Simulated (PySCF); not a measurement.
## Electronic structure of C₂H₇BO₂Si (SMILES C=CB(O)O[SiH3]) in real space

```yaml
atoms:
  - { symbol: C, position_ang: [1.7803, 0.2904, -1.1678] }
  - { symbol: C, position_ang: [1.4144, -0.8048, -0.5160] }
  - { symbol: B, position_ang: [0.0613, -0.9825, 0.2668] }
  - { symbol: O, position_ang: [-0.0617, -2.0760, 1.0508] }
  - { symbol: O, position_ang: [-0.9606, -0.1090, 0.1884] }
  - { symbol: Si, position_ang: [-1.6663, 1.2197, -0.3789] }
  - { symbol: H, position_ang: [2.7227, 0.3741, -1.6874] }
  - { symbol: H, position_ang: [1.1426, 1.1602, -1.2037] }
  - { symbol: H, position_ang: [2.0941, -1.6476, -0.4993] }
  - { symbol: H, position_ang: [-0.8963, -2.1510, 1.5157] }
  - { symbol: H, position_ang: [-3.0637, 1.0610, 0.0263] }
  - { symbol: H, position_ang: [-1.0362, 2.3782, 0.2589] }
  - { symbol: H, position_ang: [-1.5352, 1.2878, -1.8363] }
```

Geometry: GFN2-xTB.

Theory: CAM-B3LYP/def2-SVPD, SCF density, gas phase in PySCF.

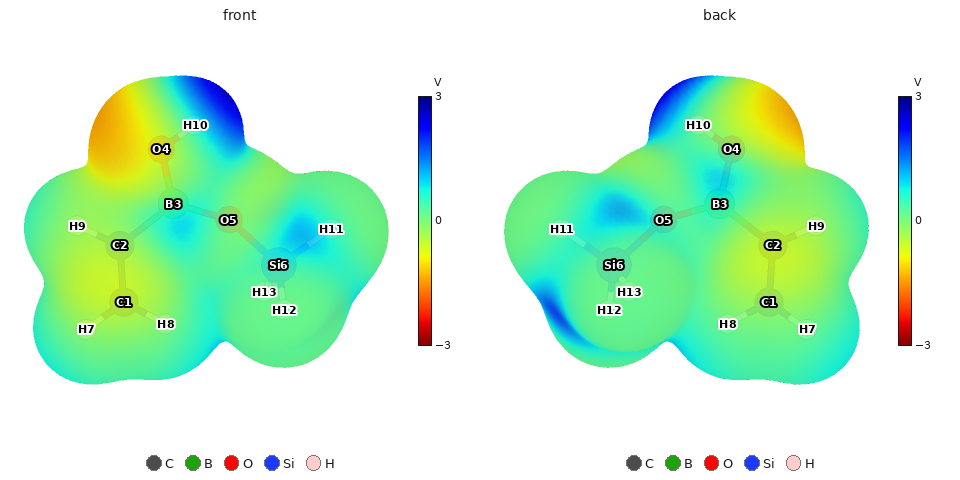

Figure 1. The molecular electrostatic potential painted on the density surface at 0.002 e/bohr³, seen from the front and from behind; the colour scale runs from red (negative) to blue (positive).

Which sites attract a positive test charge, and which a negative one?

Answer. A positive charge is drawn to the negative regions and a negative charge to the positive ones. The most negative region (about −1.4 V) lies over O4, the most positive (about +2.4 V) over H10. O4 is a likely acceptor of a hydrogen bond.

How polar is the molecule by this calculation?

Answer. Its dipole moment is 1.22 D.

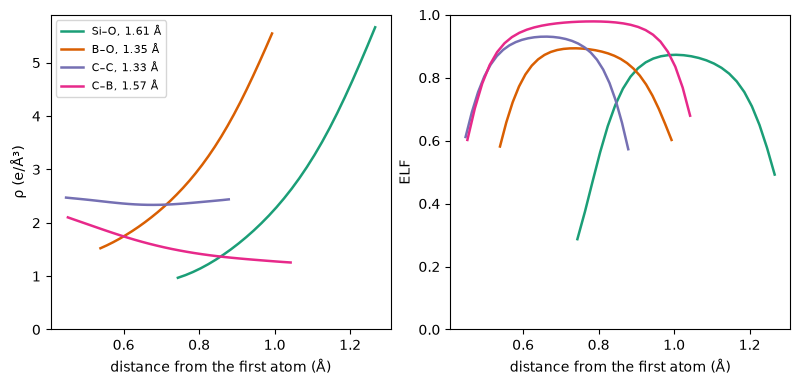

Figure 2. Total electron density and electron localisation function along straight lines between neighbouring atoms. The curves leave out the atomic cores.

Compare the contacts.

Answer. Si–O (1.61 Å): ρ at the midpoint is about 1.1 e/Å³; the ELF peaks at about 0.85 between the atoms, as expected for a polar covalent bond.
B–O (1.35 Å): the density is about 2.1 e/Å³ at the midpoint; the ELF peaks at about 0.90 between the atoms, as expected for a polar covalent bond.
C–C (1.33 Å): the density is about 2.3 e/Å³ at the midpoint; the ELF peaks at about 0.95 between the atoms: a short, multiple covalent bond.
C–B (1.57 Å): ρ at the midpoint is about 1.4 e/Å³; the ELF peaks at about 1 between the atoms: a covalent bond.

The TDDFT CAM-B3LYP/def2-SVPD run behind this (13 atoms in its input) took 30 s of wall time on one thread of Arm Neoverse V2, with a peak memory of 0.87 GiB. The host was shared with other jobs.
